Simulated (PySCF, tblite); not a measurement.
# C8H13P2−: geometry, infrared bands and NMR shifts

Aim: predict the infrared bands and NMR shifts of C8H13P2− (`Cc1pc(C)c(C(C)C)[p-]1`).

The runs use tblite 0.8.0 and PySCF 2.14.0, with density-fitted response routines of our own; the level of theory stands in each step. All values are computed, except where a source is named. Atoms are numbered from 0 throughout.

## Step 1: Starting geometry

23 atoms, charge -1, multiplicity 1; geometry from: force field or distance geometry start.

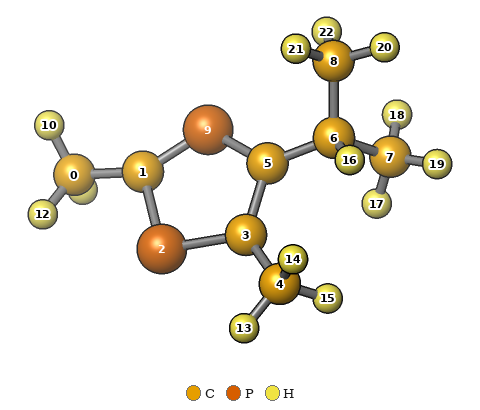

As it starts; carbon amber, phosphorus orange, hydrogen yellow, atoms numbered; sticks join atoms by distance.

## Step 2: Geometry optimisation with GFN2-xTB

What the job is given:

```
{"job": {"kind": "relax", "xc": "GFN2-xTB", "basis": "xTB"}, "charge": -1, "multiplicity": 1}
C      4.010500    -0.953100    -0.181700
C      2.544100    -0.632600    -0.088000
P      2.162900     1.187600    -0.351200
C      0.357900     1.354800    -0.196300
C     -0.355700     2.639200    -0.327700
C     -0.132000    -0.089800     0.113100
C     -1.567000    -0.266300     0.305400
C     -2.278700    -0.614300    -0.971100
C     -1.880700    -1.303900     1.366500
P      1.126800    -1.166200     0.171700
H      4.275800    -1.620500     0.639200
H      4.206500    -1.389600    -1.182500
H      4.585200    -0.003300    -0.070900
H      0.402000     3.463100    -0.482700
H     -0.958100     2.869200     0.595300
H     -1.057500     2.531400    -1.146500
H     -2.060400     0.676600     0.662600
H     -1.709400    -0.237200    -1.842700
H     -2.337400    -1.722000    -1.057400
H     -3.289700    -0.157000    -0.909300
H     -2.999700    -1.264900     1.539200
H     -1.453700    -0.960600     2.337900
H     -1.596600    -2.313600     1.087200
```

Run with:

```bash
OMP_NUM_THREADS=1 python probes_run.py task.json out
```

One launch serves the whole session: the jobs run in the order shown.

**Question.** This job is followed by: GFN2-xTB harmonic vibrations, gas phase; GIAO PBE0/pcSseg-1 NMR shielding, non-relativistic, gas phase. Predict these results of the whole session: strongest single infrared mode (GFN2-xTB); zero-point energy (GFN2-xTB); ¹³C shifts against TMS (PBE0/pcSseg-1, means over atoms taken as alike); ¹H shifts against TMS (PBE0/pcSseg-1, means over atoms taken as alike); ³¹P shifts against H3PO4 (PBE0/pcSseg-1).

**Answer**, as computed:

```
                                                               quantity                                            value
                              strongest single infrared mode (GFN2-xTB)                            2966 cm⁻¹, 295 km/mol
                                           zero-point energy (GFN2-xTB)                                   117.1 kcal/mol
¹³C shifts against TMS (PBE0/pcSseg-1, means over atoms taken as alike)  183.9, 169.0, 147.9, 35.8, 30.4, 23.5, 18.0 ppm
 ¹H shifts against TMS (PBE0/pcSseg-1, means over atoms taken as alike)                       3.02, 2.88, 2.51, 1.33 ppm
                               ³¹P shifts against H3PO4 (PBE0/pcSseg-1)                                 185.7, 163.5 ppm
```

**Reading.** Relaxing lowered the energy by 3.181 eV in 76 steps; the close pair that moved most is C1–P9, from 1.537 to 1.737 Å. The lowest mode is imaginary (25i cm⁻¹), so the xTB geometry is not a minimum. The strongest single mode, at 2966 cm⁻¹, moves mainly H20 and H19. Unscaled tight-binding wavenumbers are off by several per cent, some by more. Its intensities can rank the bands wrongly. At PBE0/pcSseg-1: The widest tensor belongs to P9: span 368 ppm, with a paramagnetic part of -819 ppm. NICS(1)zz of -22 ppm above the planar ring from C1 marks a diatropic (aromatic) ring current.

Run time: one of the runs behind this, the PBE0/pcSseg-1 NMR shielding run (23 atoms in its input), needed 4 min on one thread (processor not recorded).
